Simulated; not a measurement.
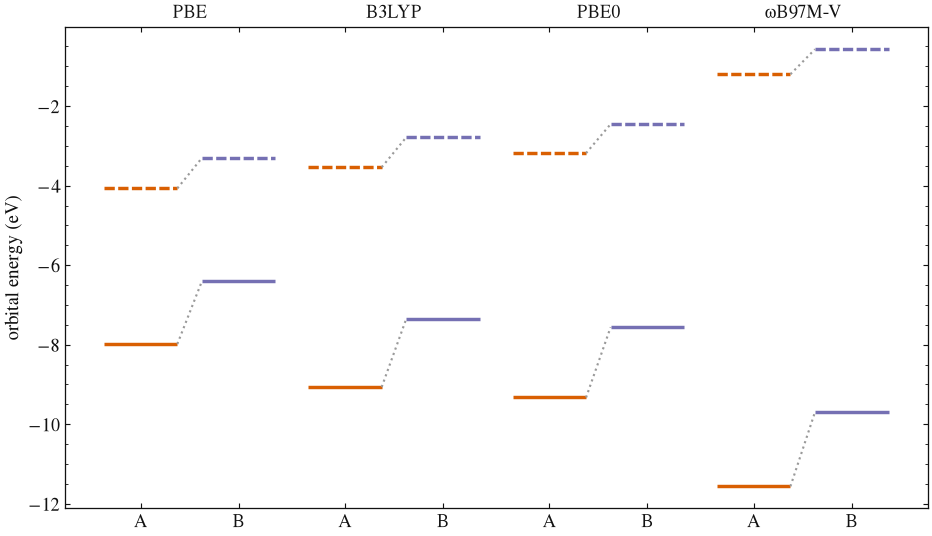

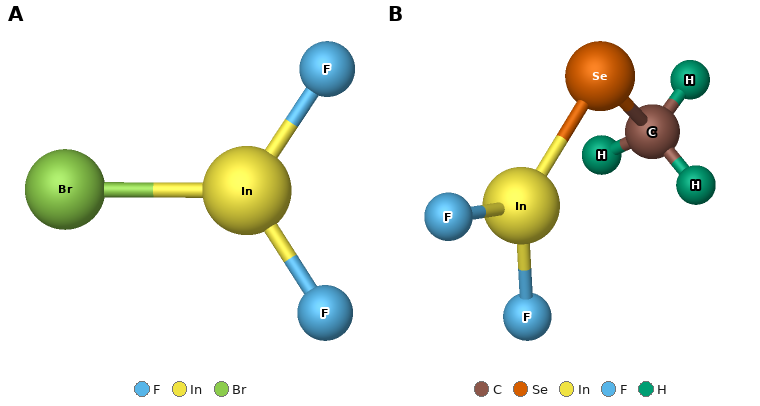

One change: A, InBrF₂ (SMILES [F][In]([F])[Br]), becomes B, CH₃F₂InSe (SMILES C[Se][In]([F])[F]). Br on In is replaced by CH₃Se (bound through Se). HOMO (solid) and LUMO (dashed) computed in def2-TZVPP at PBE0-D4/def2-TZVP geometries, both minima by their frequencies, gas phase.

### What does the change do to HOMO and LUMO?

PBE: the HOMO rises by 1.58 eV, the LUMO rises by 0.76 eV, and the separation goes from 3.91 to 3.10 eV. B3LYP: the HOMO rises by 1.71 eV, the LUMO rises by 0.75 eV, and the separation goes from 5.53 to 4.57 eV. PBE0: the HOMO rises by 1.77 eV, the LUMO rises by 0.73 eV, and the separation goes from 6.15 to 5.11 eV. ωB97M-V: the HOMO rises by 1.86 eV, the LUMO rises by 0.63 eV, and the separation goes from 10.36 to 9.13 eV.

### Do the functionals agree on the effect?

They agree on the direction for both levels; the HOMO shift lies between 1.58 and 1.86 eV and the LUMO shift between 0.63 and 0.76 eV, while the separations themselves differ by up to 6.4 eV between functionals.

Caveats: core potentials past krypton; spin-orbit coupling is left out, and with In it can shift these values; one conformer of each flexible molecule.
